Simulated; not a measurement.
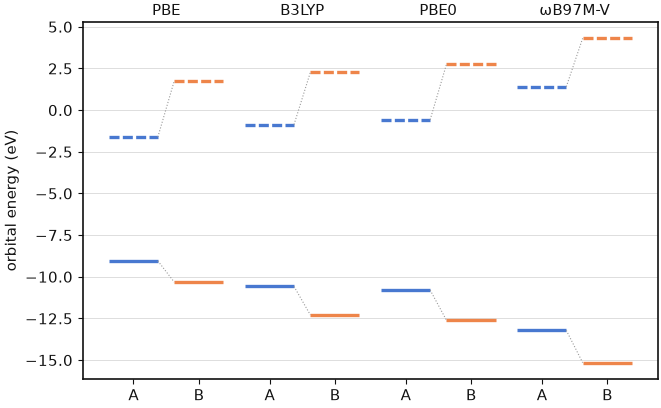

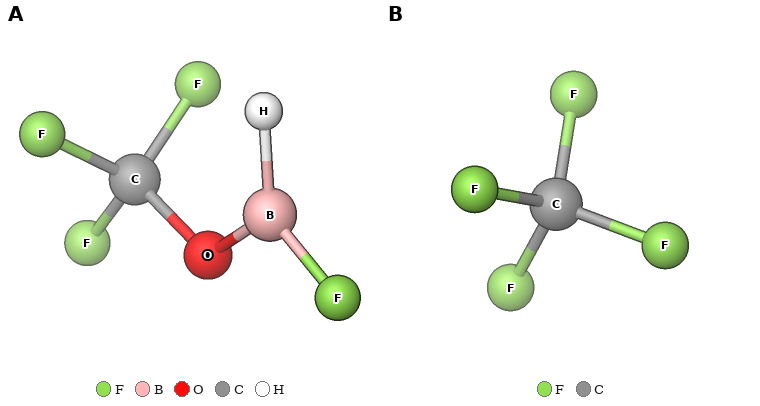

One change: A, CHBF₄O (SMILES FBOC(F)(F)F), becomes B, CF₄ (SMILES FC(F)(F)F). BHOF (bound through O) on C is replaced by F. HOMO (solid) and LUMO (dashed) computed in def2-TZVPP at PBE0-D4/def2-TZVP geometries, both minima by their frequencies, gas phase. Empty levels above zero depend strongly on the basis.

**What does the change do to HOMO and LUMO?**

PBE: the HOMO falls by 1.27 eV, the LUMO rises by 3.35 eV, and the separation goes from 7.44 to 12.06 eV. B3LYP: the HOMO falls by 1.71 eV, the LUMO rises by 3.13 eV, and the separation goes from 9.71 to 14.56 eV. PBE0: the HOMO falls by 1.82 eV, the LUMO rises by 3.33 eV, and the separation goes from 10.22 to 15.37 eV. ωB97M-V: the HOMO falls by 1.94 eV, the LUMO rises by 2.90 eV, and the separation goes from 14.62 to 19.46 eV.

**Do the functionals agree on the effect?**

They agree on the direction for both levels; the HOMO shift lies between −1.94 and −1.27 eV and the LUMO shift between 2.90 and 3.35 eV, while the separations themselves differ by up to 7.4 eV between functionals.

Caveats: one conformer of each flexible molecule.
